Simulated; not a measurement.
# La2ZrO3: one candidate of a structure search

The task: take a trial cell of La2ZrO3 to zero force and stress.

Method: DFT PBE, scalar-relativistic, plane waves, PAW.

**1. Starting point**

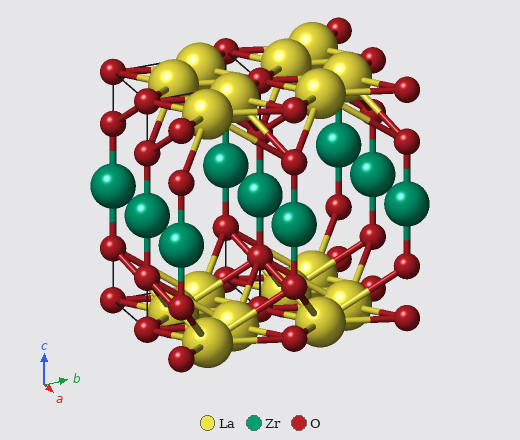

Start, viewed slightly off an axis; lanthanum yellow, zirconium teal, oxygen red. 2×2×1 cells are drawn. Atoms on the faces are drawn again on the opposite ones.

Coordinates:

```xyz
6
Lattice="4.5745 0.0000 0.0000 -2.2872 3.9616 0.0000 0.0000 0.0000 6.9288" Properties=species:S:1:pos:R:3 pbc="T T T"
La    0.0000    2.6411    0.0000
La    2.2872    1.3205    0.0000
Zr    0.0000    0.0000    3.4644
O     0.0000    0.0000    5.3519
O     0.0000    0.0000    1.5770
O     0.0000    0.0000    0.0000
```

The cell is invented: random cell by space group and Wyckoff sites (P6/mmm, No. 191). Its size is a rough estimate.

**2. The guess as it stands, on a coarse mesh**

Input file input.yaml:

```yaml
crystal:
  lattice:
    - [4.5744565, 0.0, 0.0]
    - [-2.28722825, 3.96159554, 0.0]
    - [0.0, 0.0, 6.92882226]
  atoms:
    - { symbol: La, position: [0.33333333, 0.66666667, 0.0] }
    - { symbol: La, position: [0.66666667, 0.33333333, 0.0] }
    - { symbol: Zr, position: [0.0, 0.0, 0.5] }
    - { symbol: O, position: [0.0, 0.0, 0.77240437] }
    - { symbol: O, position: [0.0, 0.0, 0.22759563] }
    - { symbol: O, position: [0.0, 0.0, 0.0] }
basis:
  ecutwfc: 420
kpoints:
  mp_grid: { grid: [6, 6, 4] }
hamiltonian:
  xc: pbe
scf:
  occupations: { method: gaussian, width: 0.1 }
  lower_state_search: "off"
output:
  forces: true
  stress: true
  eigenvalues: true
```

On the command line:

```bash
$ dft run input.yaml --threads 1 --pin off --max-ram 2560MiB --backend cpu --events-out ev --progress --plain --runs-dir out
```

The program printed (excerpt; [...] marks lines left out):

```text
[...]
SCF converged after 10 iterations
Free energy (F): -18378.858305 eV
[...]
E sigma→0 (E₀):  -18378.845475 eV
Entropy (-TS):   -0.025660 eV (-4.277 meV/atom)
Fermi energy:    10.492840 eV
[...]
--- Forces (eV/Å), atoms counted from 1 ---
  atom   1  La     0.00000000    -0.00000000     0.00000000
  atom   2  La    -0.00000000     0.00000000     0.00000000
  atom   3  Zr    -0.00000000     0.00000000     0.00000000
  atom   4  O      0.00000000    -0.00000000    -3.20573499
  atom   5  O     -0.00000000     0.00000000     3.20573499
  atom   6  O     -0.00000000     0.00000000     0.00000000
[...]
--- Stress (GPa, compression-positive) ---
       14.067530       0.000000      -0.000000
        0.000000      14.067530      -0.000000
       -0.000000      -0.000000      27.969093
  P = ⅓ Tr σ = 18.7014 GPa (187.014 kbar)
--- Band table (eV; the first three rows and the last of 21) ---
[...]
```

It took 7.3 s on 1 thread of Arm Neoverse V1, shared host; peak memory 0.42 GiB.

From the probe: pressure 18.7 GPa, largest force 3.21 eV/Å, gap on this mesh none (metal). A cheap, loose relaxation comes first.

(Continued in part 2 of 3.)
